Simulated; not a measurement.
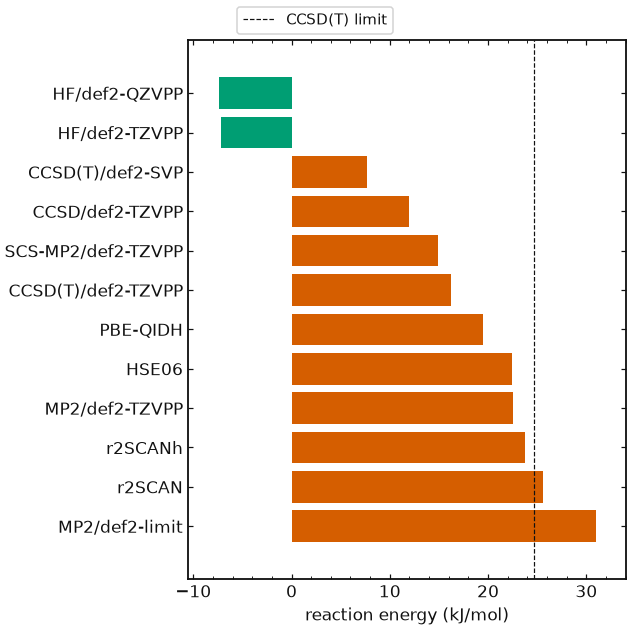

Electronic reaction energy of SnSiH₄OF₂ ([OH][Sn]([F])([F])[SiH3]) + H₂ ([H][H]) → SnH₂OF₂ ([OH][SnH]([F])[F]) + SiH₄ ([SiH4]) (SMILES in brackets) at several levels (functionals in def2-TZVPP unless a basis is named), isolated molecules at PBE0-D4 triple-zeta geometries, minima by their frequencies, no zero-point or thermal terms. The line is frozen-core CCSD(T) at the basis limit (MP2 extrapolated from triple and quadruple zeta, plus CCSD(T) less MP2 in a smaller set). PBE-QIDH holds a correlation term that converges slowly with the basis, so part of the distance to the limit is basis error. No dispersion term is added to PBE-QIDH. The distance of CCSD(T)/def2-SVP, CCSD/def2-TZVPP, SCS-MP2/def2-TZVPP, CCSD(T)/def2-TZVPP and MP2/def2-TZVPP to the limit includes basis error. Core potentials past Kr. The limit lies 8.4 kJ/mol from CCSD(T)/def2-TZVPP, so the line itself is uncertain by a part of that.

**What do zero-point energy and temperature add?**

Zero-point change 8.3 kJ/mol; at 298.15 K and 1 bar the CCSD(T) limit plus thermal terms gives an enthalpy of reaction of 26.9 and a free energy of 26.3 kJ/mol (harmonic PBE0-D4 modes, ideal gas).

**Give the values.**

```tsv
level	kJ/mol	less CCSD(T) limit
HF/def2-QZVPP	−7.4	−32.1
HF/def2-TZVPP	−7.2	−31.8
CCSD(T)/def2-SVP	7.7	−17.0
CCSD/def2-TZVPP	12.0	−12.7
SCS-MP2/def2-TZVPP	14.9	−9.8
CCSD(T)/def2-TZVPP	16.2	−8.4
PBE-QIDH	19.5	−5.1
HSE06	22.5	−2.2
MP2/def2-TZVPP	22.5	−2.1
r2SCANh	23.8	−0.9
r2SCAN	25.6	0.9
MP2/def2-limit	31.0	6.3
CCSD(T) limit	24.7	0.0
```

Caveats: outer-core shells are correlated without core-valence functions, which makes the correlated values less sure; spin-orbit coupling is left out, and with Sn it can shift these values.
